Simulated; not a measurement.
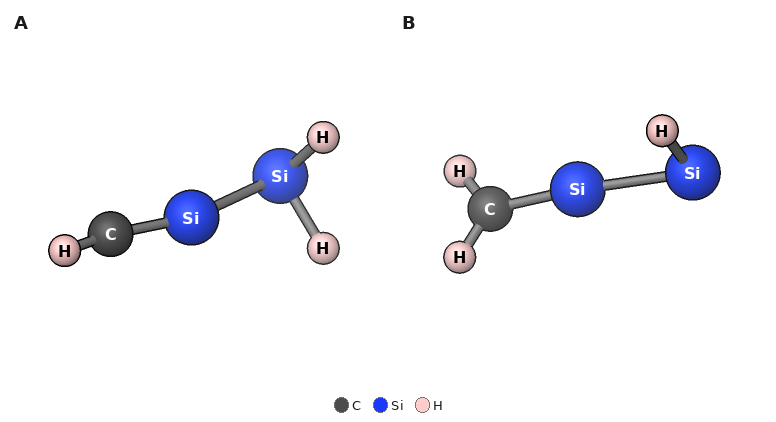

2 stationary structures of one formula. The species has charge −1 and is a spin singlet. Geometries: PBE0-D4/def2-TZVPD. Electronic energies: RHF-CCSD(T) (frozen core)/def2-TZVPPD, without zero-point energy. No frequency run is at hand to confirm each as a minimum.

**Which structure is the most stable?**

B is lowest; A lies 0.625 eV above it (Cs).

Give E(B) − E(A) in eV at these levels too: r2SCAN-D4/def2-TZVPPD; ωB97M-V/def2-TZVPPD; PBE-D4/def2-TZVPPD; RHF-CCSD(T) (frozen core)/def2-TZVPPD; PBE0-D4/def2-TZVPD; PBE0-D4/def2-TZVPPD; B3LYP-D4/def2-TZVPPD.

```tsv
level	E(B) − E(A) (eV)
r2SCAN-D4/def2-TZVPPD	−0.730
ωB97M-V/def2-TZVPPD	−0.675
PBE-D4/def2-TZVPPD	−0.733
RHF-CCSD(T) (frozen core)/def2-TZVPPD	−0.625
PBE0-D4/def2-TZVPD	−0.778
PBE0-D4/def2-TZVPPD	−0.783
B3LYP-D4/def2-TZVPPD	−0.659
```

Cost: 14 timed runs behind this (inputs of 6 atoms) took 0.9 to 31 s of wall time each (median 1.6 s), on 2 threads of Intel Xeon 6975P-C. The hosts were shared, so the times are rough. The program was a development build.
